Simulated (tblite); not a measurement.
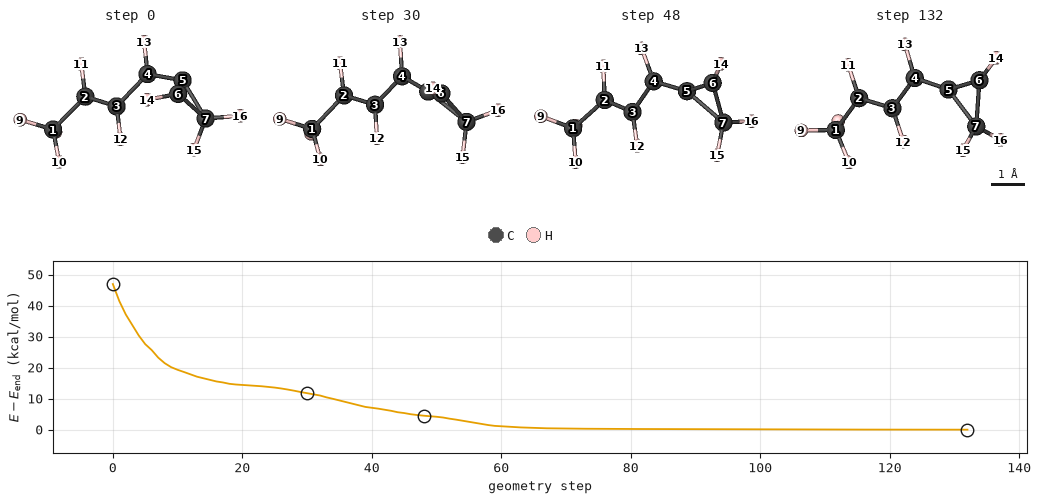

Frames of a relaxation of C7H9 (multiplicity 2), marked on the history of the run. The picture is a ball-and-stick view, seen from a free direction.

These are results of tblite 0.8.0, GFN2-xTB geometry optimisation, gas phase, not measurements. 

> What happens along the run?

The largest move after the best rigid fit is that of an H atom, 2.50 Å. By element the largest moves are H 2.50 Å, C 0.81 Å. Near-neighbour distances that change, for instance: C–C 1.429 → 1.500 Å, C–C 1.435 → 1.372 Å, C–C 1.461 → 1.410 Å, C–C 1.511 → 1.486 Å. Bond angles that change, for instance: C–C–H 123.6° → 151.0°, C–C–C 124.7° → 152.2°, C–C–C 131.3° → 144.9°. The energy falls by 46.9 kcal/mol in 132 geometry steps. From step 0 to 30: an H atom moves most (1.11 Å), energy −35.2 kcal/mol. From step 30 to 48: an H atom moves most (1.11 Å), energy −7.27 kcal/mol. From step 48 to 132: an H atom moves most (0.68 Å), energy −4.51 kcal/mol.

| step | E − E(0), kcal/mol |
| --- | --- |
| 0 | 0.00 |
| 1 | -5.50 |
| 2 | -9.82 |
| 3 | -13.21 |
| 4 | -16.59 |
| 5 | -19.37 |
| 6 | -21.28 |
| 7 | -23.70 |
| 8 | -25.49 |
| 9 | -26.79 |
| 10 | -27.65 |
| 16 | -31.40 |
| 23 | -32.95 |
| 29 | -34.80 |
| 36 | -38.05 |
| 42 | -40.51 |
| 49 | -42.59 |
| 55 | -44.38 |
| 61 | -45.96 |
| 68 | -46.52 |
| 74 | -46.66 |
| 81 | -46.73 |
| 87 | -46.76 |
| 93 | -46.80 |
| 100 | -46.88 |
| 106 | -46.90 |
| 113 | -46.91 |
| 119 | -46.92 |
| 126 | -46.94 |
| 132 | -46.94 |

The GFN2-xTB geometry optimisation behind this (16 atoms in its input) needed 0.74 s on one thread of Arm Neoverse V1, with a peak memory of 0.18 GiB. The host was shared with other jobs, which can slow a run.
